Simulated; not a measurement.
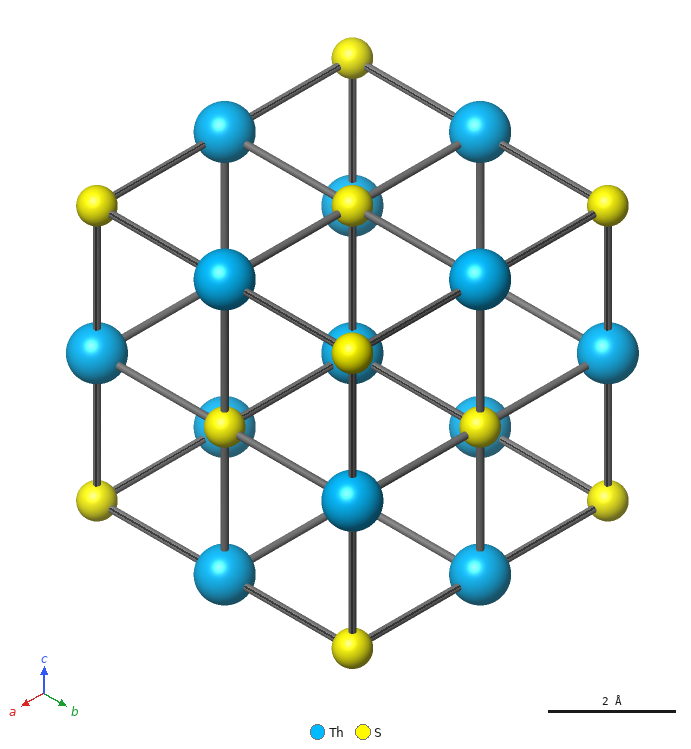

The crystal in a ball-and-stick representation, seen along [111]. The wireframe shows the conventional unit cell.

Unit-cell dimensions: a = 5.701 Å, b = 5.701 Å, c = 5.701 Å, α = 90.00°, β = 90.00°, γ = 90.00°.

The composition is ThS.

> Give the crystal system and centring.

Face-centred cubic.

> How many neighbours does Th have, and of what kind?

Each Th has six S in an octahedral arrangement at about 2.9 Å.

> Does the bonding give isolated units, chains, sheets or a framework?

The bonds build a three-dimensional framework.

Origin of the cell: a structure type known for this compound. Earlier steps of the study may have refined or changed the cell and positions. An electronic-structure calculation with the program was run on it.

Run time: the PBEsol single point behind this (2 atoms in its input) took 0.58 s of wall time on 8 threads of AMD EPYC 7R43 (Zen 3), with a peak memory of 0.46 GiB. The host was shared, so the time is rough. The program was a development build.
